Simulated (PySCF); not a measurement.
**Run report: C$_{6}$H$_{7}$N$_{2}$P, NMR shielding calculation**

- system: C$_{6}$H$_{7}$N$_{2}$P, SMILES Cc1cpc(C#N)n1C
- method: GIAO PBE0/def2-SVP NMR shielding, non-relativistic, gas phase (PySCF 2.14.0)

The geometry comes from this level: GFN2-xTB. It belongs to a series of runs on one base structure; here: PBE0/def2-SVP; guess huckel; aux def2-universal-jkfit. Figures and captions count atoms from 1; the log counts them from 0 in places.

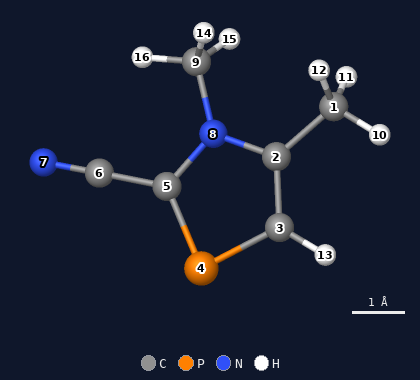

*The structure as given in the input (ball-and-stick view, seen at a tilt; atoms are numbered from 1 in the order of the input).*

**Results in brief**

```tsv
quantity	value
outcome	converged
total energy	−682.806593 hartree
HOMO	−6.62 eV
LUMO	−1.36 eV
dipole moment	5.98 D
isotropic shielding, C	57.9 to 179.7 ppm
isotropic shielding, P	209.1 ppm
isotropic shielding, N	−35.4 to 88.6 ppm
isotropic shielding, H	24.7 to 29.6 ppm
hardware	1 CPU thread, shared host
wall time	25 s
peak memory	0.77 GiB
```

**Remarks**

Settings chosen away from the usual ones: PBE0/def2-SVP; guess huckel; aux def2-universal-jkfit.

**The input**
```
{"job": {"kind": "nmr", "xc": "PBE0", "basis": "def2-SVP", "pop": false, "scf": {"guess": "huckel", "aux": "def2-universal-jkfit"}}, "charge": 0, "multiplicity": 1}
C     -1.973542    -0.393214     0.396797
C     -0.849825     0.403680    -0.167160
C     -0.949729     1.584612    -0.858050
P      0.600032     2.216826    -1.364773
C      1.336035     0.833310    -0.606769
C      2.702294     0.565901    -0.571088
N      3.832783     0.351972    -0.547025
N      0.430465    -0.013204    -0.025984
C      0.808458    -1.219799     0.660004
H     -2.915716     0.105542     0.190252
H     -2.003537    -1.390228    -0.043723
H     -1.868160    -0.504007     1.476199
H     -1.886427     2.069422    -1.064619
H      0.467680    -1.192980     1.697734
H      0.368554    -2.091892     0.170560
H      1.893037    -1.316998     0.646232
```

The first line tells a small driver script what to run in PySCF; the rest is the geometry in Å.

Launch command:
```bash
OMP_NUM_THREADS=1 python <driver script> task.json out
```

**What the program printed**
```
final grid: 138768 points
cycle   1  E = -671.4063441632  dE =  6.923e+00  |g| = 5.523e+00  |ddm| = 1.367e+01
cycle   2  E = -599.2636372137  dE =  7.214e+01  |g| = 1.193e+01  |ddm| = 7.038e+01
cycle   3  E = -679.8682409721  dE = -8.060e+01  |g| = 3.322e+00  |ddm| = 7.177e+01
cycle   4  E = -680.7910412805  dE = -9.228e-01  |g| = 2.727e+00  |ddm| = 8.159e+00
cycle   5  E = -682.7334979318  dE = -1.942e+00  |g| = 4.823e-01  |ddm| = 3.950e+00
cycle   6  E = -682.7511455448  dE = -1.765e-02  |g| = 4.549e-01  |ddm| = 1.216e+00
cycle   7  E = -682.8056540039  dE = -5.451e-02  |g| = 6.360e-02  |ddm| = 5.491e-01
cycle   8  E = -682.8062640880  dE = -6.101e-04  |g| = 3.836e-02  |ddm| = 1.100e-01
cycle   9  E = -682.8065831718  dE = -3.191e-04  |g| = 5.979e-03  |ddm| = 3.473e-02
cycle  10  E = -682.8065883533  dE = -5.182e-06  |g| = 4.182e-03  |ddm| = 1.197e-02
cycle  11  E = -682.8065933657  dE = -5.012e-06  |g| = 6.470e-04  |ddm| = 5.854e-03
cycle  12  E = -682.8065934733  dE = -1.075e-07  |g| = 2.284e-04  |ddm| = 1.102e-03
cycle  13  E = -682.8065934880  dE = -1.469e-08  |g| = 7.976e-05  |ddm| = 3.682e-04
cycle  14  E = -682.8065934896  dE = -1.604e-09  |g| = 1.671e-05  |ddm| = 1.139e-04
cycle  15  E = -682.8065934896  dE = -6.708e-11  |g| = 1.131e-05  |ddm| = 3.680e-05
converged SCF energy = -682.8065934896

GIAO shielding tensors (ppm)
atom      isotropic    diamagn.    paramagn.     s11        s22        s33       span
  0 C      179.705     247.886     -68.182    171.688    173.219    194.207     22.519
  1 C       57.871     257.621    -199.750    -13.158     50.638    136.131    149.289
  2 C       63.688     256.150    -192.462    -40.528     70.279    161.313    201.841
  3 P      209.094     967.770    -758.677    -13.633    149.595    491.319    504.951
  4 C       59.495     263.620    -204.124    -53.727     99.480    132.733    186.460
  5 C       86.059     272.901    -186.842    -18.380    -11.417    287.974    306.353
  6 N      -35.368     327.623    -362.991   -191.082   -106.492    191.469    382.551
  7 N       88.568     328.286    -239.718      0.320     78.939    186.446    186.126
  8 C      161.914     248.169     -86.254    144.698    148.928    192.117     47.419
  9 H       29.326      29.004       0.321     23.613     29.028     35.336     11.723
 10 H       29.628      30.670      -1.043     24.877     28.358     35.648     10.772
 11 H       29.631      30.724      -1.093     24.840     28.452     35.600     10.760
 12 H       24.747      32.383      -7.637     22.437     23.805     27.998      5.561
 13 H       28.451      31.904      -3.453     23.580     27.024     34.749     11.169
 14 H       28.461      31.880      -3.419     23.668     26.887     34.829     11.161
 15 H       27.279      32.174      -4.895     21.066     29.132     31.639     10.573
```

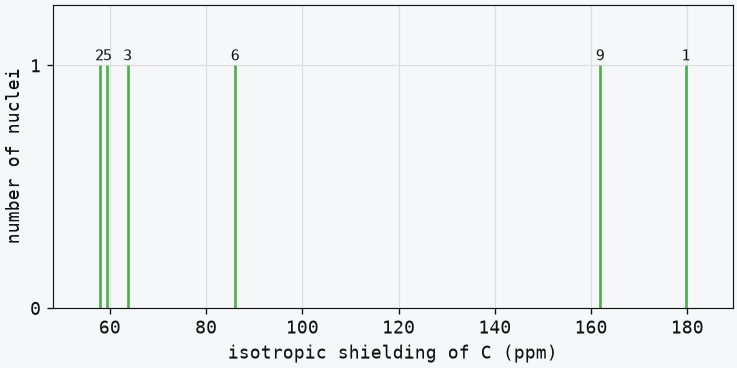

*Isotropic shieldings of the carbon nuclei in this fixed geometry, labelled by atom number; shielding grows to the right, so chemical shift grows to the left.*

The least shielded is C2 (57.9 ppm), the most shielded C1 (179.7 ppm).

Hardware used: one thread of Arm Neoverse V1. The machine was shared with other jobs.
